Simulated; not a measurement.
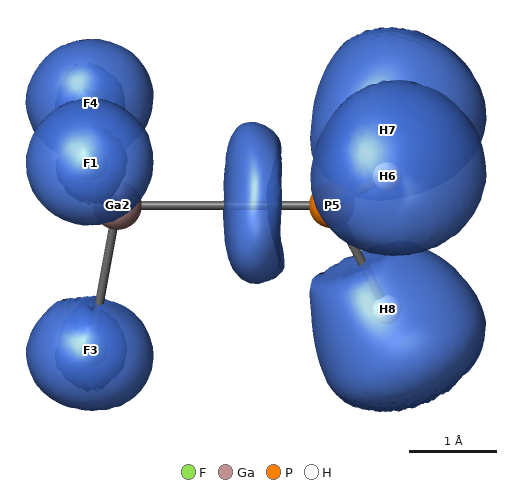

*F$_{3}$GaH$_{3}$P (SMILES [F][Ga-]([F])([F])[PH3+]). Isosurface of the electron localisation function at 0.8 (blue), seen from one side. Only the valence region is drawn (cores and ρ < 0.01 e/Å³ removed).*

Geometry: PBE0-D4/def2-TZVP.

The calculation used isolated molecule in a Gaussian basis; Hartree-Fock.

```xyz
8

F    -0.1504   -2.0403    1.2769
Ga    0.7361   -1.1710    0.0384
F     2.3093   -0.5370    0.4839
F     0.5406   -1.7230   -1.6146
P    -0.5812    0.9441   -0.0442
H    -1.6705    1.0588    0.8375
H    -1.1972    1.2715   -1.2651
H     0.1055    2.1398    0.2313
```

**Where are the electrons localised?**

The ELF exceeds this value in three regions around hydrogen nuclei, one lobe of the valence shell of P pointing towards Ga (polar bonds) and three regions wrapped around F (the valence shell of each).

Values along some short contacts:
Ga–F (1.75 Å): the ELF peaks at about 0.85 in the valence shell of F, 0.5 Å from its nucleus, and is about 0.15 at the midpoint. Ga–P (2.49 Å): the ELF peaks at about 1 between the atoms (a covalent bond).

Cost: the run behind this (8 atoms in its input) took 6.9 s of wall time on one thread of Arm Neoverse V2. Command: `dft run in.yaml --threads 1 --pin off --max-ram 2610MiB --events-out events.jsonl --progress --plain --runs-dir runs`. The host was shared with other jobs. The program was a development build.
